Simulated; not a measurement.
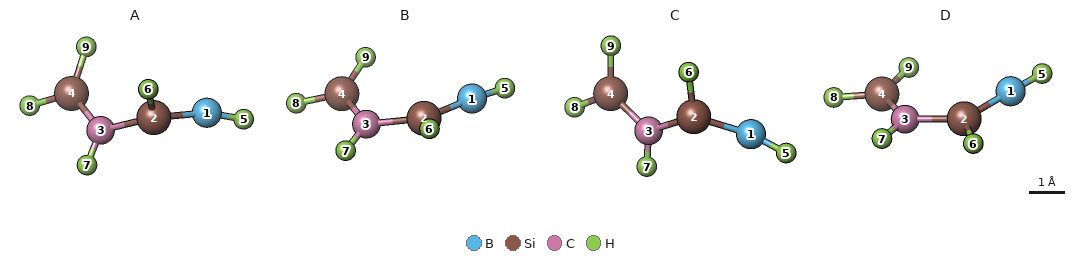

4 geometries from a converged minimum-energy path of CH5BSi2, shuffled. A ball-and-stick model, seen at a tilt.

The calculation used an electronic-structure code, RKS PBE0/STO-3G. Run with 5 movable images; climbing image; force threshold 0.03 eV/Å; iteration limit 60; starting path through a guess of the saddle point.

Question: Which frame is the top of the path?

Answer: A. In order along the path, whose images run from 0 to 6: C (image 1, +1.11 kcal/mol), A (image 3, +5.06 kcal/mol), B (image 5, +1.67 kcal/mol), D (image 6, +0.81 kcal/mol). The motion is a rotation about the Si2–C3 bond by about 175°, with a turn of about 70° about B1–Si2. No bond forms or breaks between the ends. Among the angles between lasting bonds that change up to the highest image: Si2–B1–H5 167.8° → 164.5°.

Limits of the set-up: STO-3G is a minimal basis, so the numbers are rough.

The run took 24 s on 1 thread of AMD EPYC 9R45 96-Core Processor (Zen 5), with other jobs on the host, peak memory 0.12 GiB.
